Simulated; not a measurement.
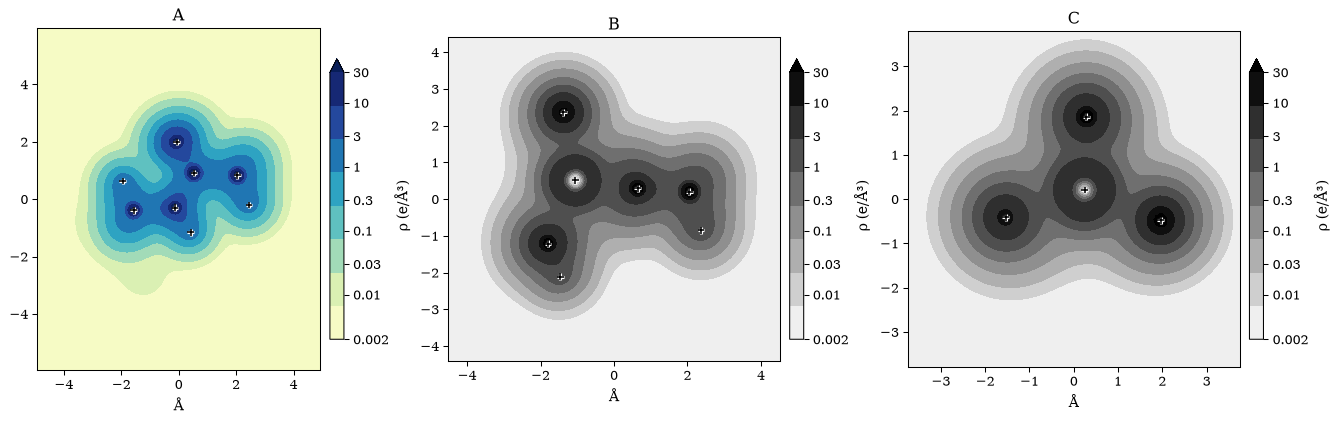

The electron density of 3 systems, each on a plane through atoms (crosses mark nuclei in the plane).

Method: isolated molecule in a Gaussian basis; Kohn-Sham density functional theory, functional PBE0.

System 1: C6H9NO (SMILES C#CCCNC(C)=O), the plane of atoms C6, C5 and O8. Geometry: PBE-D3(BJ)/def2-SVP.

```xyz
17

C     1.0469    3.6892    0.3315
C     0.5754    2.6402    0.7491
C     0.0034    1.3666    1.1787
C    -0.1686    0.3672    0.0114
C    -2.3116    0.4536   -1.2067
C    -3.0961    1.1759   -2.2925
N    -1.0115    0.8788   -1.0452
O    -2.8030   -0.4489   -0.5323
H     1.4705    4.6232   -0.0095
H     0.6493    0.9080    1.9591
H    -0.9874    1.5412    1.6516
H     0.8292    0.0956   -0.3940
H    -0.6628   -0.5518    0.3835
H    -0.6865    1.6996   -1.5588
H    -3.5202    0.4214   -2.9832
H    -3.9530    1.6995   -1.8234
H    -2.5004    1.9076   -2.8727
```

System 2: CH4F2MoO3 (SMILES C[O][Mo](=[O])([OH])([F])[F]), the plane of atoms F3, Mo4 and O6. Geometry: PBE0-D4/def2-SVP; core potentials replace the inner electrons of Mo.

```xyz
11

C     0.4601   -1.8082   -0.1126
F     0.0513    2.7831    0.1558
F     0.5437    1.2289    2.0797
Mo   -0.4478    1.0221    0.5294
O    -0.2543   -0.7936    0.5203
O    -2.0567    1.2179    0.8460
O    -0.1512    0.8382   -1.3338
H     1.4388   -1.9495    0.3745
H     0.6151   -1.5198   -1.1675
H    -0.1140   -2.7451   -0.0610
H    -0.0197    1.6692   -1.8102
```

System 3: CH4F3NOW (SMILES C[N]=[W]([OH])([F])([F])[F]), the plane of atoms N5, C1 and H8. Geometry: PBE0-D4/def2-SVP; core potentials replace the inner electrons of W.

```
atom    x (Å)    y (Å)    z (Å)
   C   0.9882  -0.7972   1.6829
   F   0.5871   2.4544  -0.7048
   F  -1.6775   1.5266  -0.1151
   F   1.2327   0.4462  -2.0784
   N   0.4585  -0.1534   0.5404
   O  -1.2167  -0.4756  -1.7661
   W  -0.1297   0.7124  -0.8085
   H   0.6694  -1.8518   1.7140
   H   0.6374  -0.2988   2.6012
   H   2.0898  -0.7657   1.6648
   H  -1.4919  -1.3913  -1.6675
```

### Match each panel to its system.

Panel A is system 1, C6H9NO: the plane holds C, N, O and H. C–O (1.23 Å): the density is about 3.2 e/Å³ at the midpoint. Panel B is system 3, CH4F3NOW: the plane holds C, F, N, O, W and H. C–N (1.41 Å): the density is about 2 e/Å³ at the midpoint. Panel C is system 2, CH4F2MoO3: the plane holds F, Mo and O. Mo–O (1.65 Å): ρ is about 2.1 e/Å³ halfway.

Run times: 3 timed runs behind this (inputs of 11 to 17 atoms) took 10 to 12 s of wall time each, on 2 threads of various Arm Neoverse and Intel Xeon processors. Launch command of the longest: `dft run input.yaml --threads 2 --pin off --max-ram 6090MiB --events-out events.jsonl --progress --plain --runs-dir runs`. The hosts were shared, and the program was a development build.
